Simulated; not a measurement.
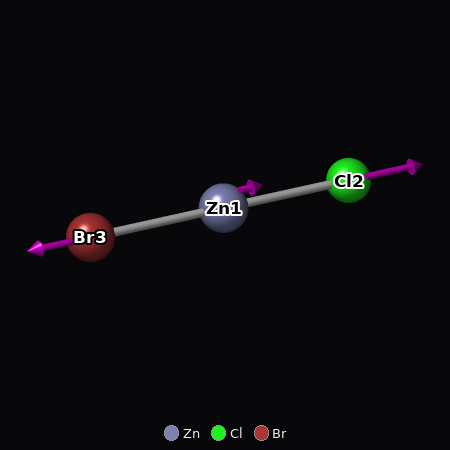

The arrows show one normal mode. Harmonic vibrations computed with RKS PBE0-D4/def2-TZVP at a stationary point of the same level.

**Describe the motion.**

Mostly Zn–Br stretching.

**At what wavenumber does it lie?**

271 cm⁻¹; it is mode 3 of 4 counted from the lowest.

Time and hardware: the PBE0-D4/def2-TZVP vibrational analysis behind this (3 atoms in its input) needed 40 s of wall time on 8 threads of Intel Xeon at 2.5 GHz. The host was shared, and the program was a development build.
